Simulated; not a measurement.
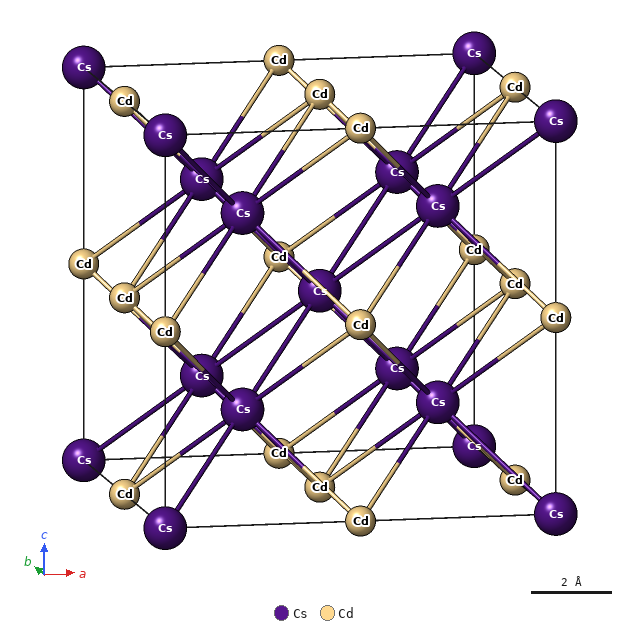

This ball-and-stick model is shown slightly off an axis. The wireframe shows the conventional unit cell. Cell: a = 10.06 Å, b = 10.06 Å, c = 10.06 Å, α = 90.00°, β = 90.00°, γ = 90.00°.

The model was built from a random cell made by a generator, so it need not be a real form of the compound. Earlier steps of the study, as a rule a relaxation of our own, may have changed the cell and positions, so they can lie some per cent off the listed ones. The program was used for an electronic-structure calculation on it.

> State composition, symmetry and coordination.

The solid is Cs$_{5}$Cd$_{3}$. Space group: Im-3m (No. 229). Lattice: body-centred cubic. One cell contains 10 Cs, 6 Cd, 16 atoms in all. The coordination shell of Cd holds eight Cs in a cubic arrangement at about 4.4 Å. Cs takes two kinds of site: 8c with six Cd and two Cs in a cubic arrangement (about 4.4 Å to Cd, 4.4 Å to Cs); 2a with eight Cs in a cubic arrangement at about 4.4 Å. The bonds build a three-dimensional framework.

Method used: DFT PBE, scalar-relativistic, plane waves, PAW. It ran with an energy cutoff of 420 eV, k-points about 0.15 Å⁻¹ apart, Gaussian smearing of 0.1 eV, no spin polarisation.

> What is the band gap, if any?

A metal: bands cross the Fermi level.

> What net charge does each kind of atom have (Bader)?

Cs +0.31 to +0.48 e; Cd -0.74 e.

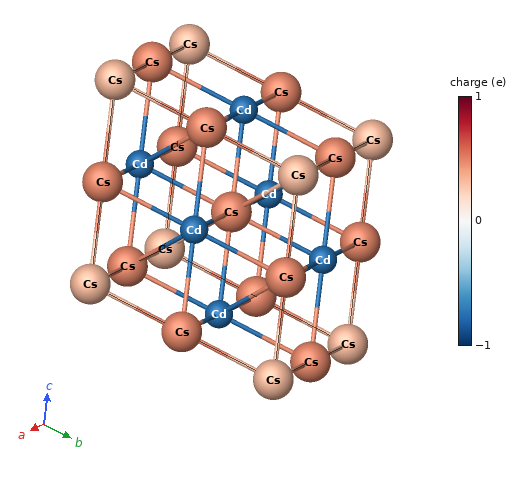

The atoms coloured by those charges. The run's cell of 8 atoms is drawn, so axes and origin can differ from the first picture.

> Are forces and stress small enough to call this relaxed?

Yes. All forces vanish to within 0.01 eV/Å. The pressure is 0.0 GPa, close to zero.

The PBE single point behind this (8 atoms in its input) took 83 s (wall time) on one thread of AMD EPYC 9R45 (Zen 5), with a peak memory of 1.8 GiB. The command was `dft run input.yaml --threads 1 --pin off --max-ram 2560MiB --backend cpu --events-out ev --progress --plain --runs-dir out`. The host was shared, so the time is rough. The program was a development build.
